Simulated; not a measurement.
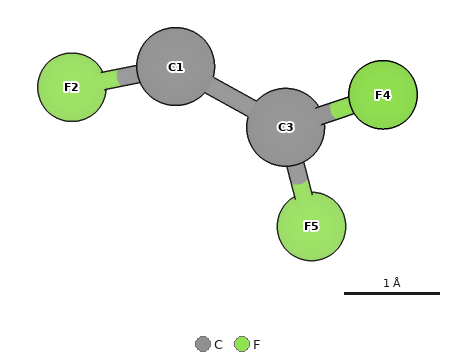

Figure 1. The structure (ball-and-stick view, seen at an oblique angle; atoms are numbered from 1 in the order of the input). Bond lengths as drawn: C–C 1.32 Å and C–F 1.30 to 1.32 Å.

## Single-point calculation of C$_{2}$F$_{3}$

The run: single-point calculation of C$_{2}$F$_{3}$, multiplicity 2. Method and program: B2PLYP/def2-SVP, UKS.

The geometry was optimised with B3LYP/def2-SVP.

Input:
```yaml
crystal:
  periodic: [false, false, false]
  atoms:
    - {symbol: C, position_ang: [0.169795, -0.637306, 0.055257]}
    - {symbol: F, position_ang: [-0.287414, -1.594497, 0.810859]}
    - {symbol: C, position_ang: [-0.202464, 0.629144, -0.031477]}
    - {symbol: F, position_ang: [0.362113, 1.488284, -0.853746]}
    - {symbol: F, position_ang: [-1.169129, 1.184774, 0.681008]}
basis:
  gaussian: {orbitals: def2-SVP}
magnetization: {spin_polarized: true, initial_magnetization: 1}
hamiltonian: {xc: {name: B2PLYP}}
correlation: {frozen_orbitals: {C: 1, F: 1}}
```

Launched with:
```bash
dft run molecule.yaml --threads 1 --pin off --max-ram 3480MiB --events-out events.jsonl --progress --plain --runs-dir runs
```

Log:
```
Functional definition: B2PLYP
  name "B2PLYP"
  parameter a = 0.53
  parameter c = 0.27
  exchange = (1 - a)*b88_x + a*exact_x
  correlation = (1 - c)*lyp_c + c*(mp2_os + mp2_ss)
682 factors; integrals over basis functions are off by at most 9.1e-4 eV
mean field evaluation 1: about -10196.0933 eV, gradient 1.9e1 eV
mean field evaluation 2: about -10196.1672 eV, gradient 1.9e1 eV
mean field evaluation 4: about -10197.4580 eV, gradient 2.8e0 eV
mean field evaluation 8: about -10197.5133 eV, gradient 3.2e-1 eV
mean field evaluation 16: about -10197.5224 eV, gradient 2.0e-3 eV
mean field -10197.52240961 eV, -374.7520364242 hartree, gradient 4.9e-6 eV, S^2 0.786885; 0 other end points of the search recorded, 0 dependent functions left out
5 core orbitals not correlated: weight in the atoms' cores, before any rotation towards them, 1.000 or more for the frozen orbitals, at most 0.000 for the correlated occupied ones
reference -10197.52248719 eV, -374.7520392753 hartree; 15, 14 occupied and 50, 51 virtual orbitals, 682 factors
second order -25.41331211 eV of doubles, -0.00000000 eV of singles
Total energy: -10204.38408146 eV, -375.0041982137 hartree
```

Key numbers:

- outcome: converged
- total energy: −375.004198 hartree
- SCF energy: −374.752039 hartree
- basis functions: 70
- ⟨S²⟩: 0.787
- SCF solution under orbital rotations: stable
- hardware: 1 thread of Arm Neoverse V1, 24 GiB of memory available, shared host
- wall time: 3.9 s
- peak memory: 0.15 GiB
